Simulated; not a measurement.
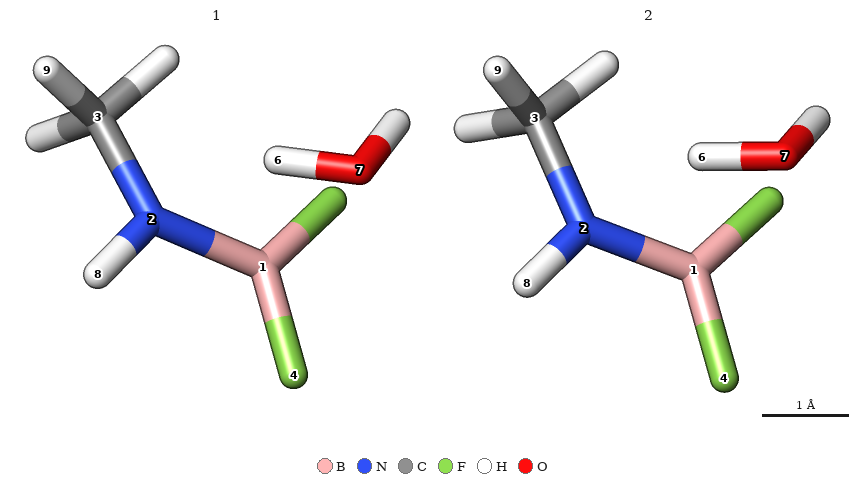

Two geometries of CH6BF2NO, drawn at one scale. One is the start of a relaxation, the other its converged end. A stick model, seen from a free direction.

Theory: RKS PBE-D4/6-31G*. (no spin polarisation; force threshold 0.03 eV/Å; at most 50 steps)

### Which of the two is the end point?

Structure 2 is the relaxed one. The run was meant to prepare an end point of a later path (reaction) calculation, from a guessed geometry; whether the relaxed structure still is that end point isn't judged here. The largest move after the best rigid fit is that of an H atom, 0.25 Å. Largest moves by element: H 0.25 Å, O 0.19 Å, N 0.14 Å, F 0.14 Å, C 0.09 Å, B 0.04 Å. Some distances before and after: B–N 1.483 → 1.414 Å, B–F 1.346 → 1.352 Å, B–F 1.334 → 1.340 Å. After 11 geometry steps the energy has fallen by 8.29 kJ/mol. The largest force component goes from 1.7 to 0.019 eV/Å. Cost: 28 s on 2 threads of Intel(R) Xeon(R) Platinum 8259CL CPU @ 2.50GHz (Skylake/Cascade Lake), on a shared host, peak memory 0.2 GiB.

Limits of the set-up: the start holds two separate molecules, 2.3 Å apart at their closest, whose relative position is a soft coordinate.
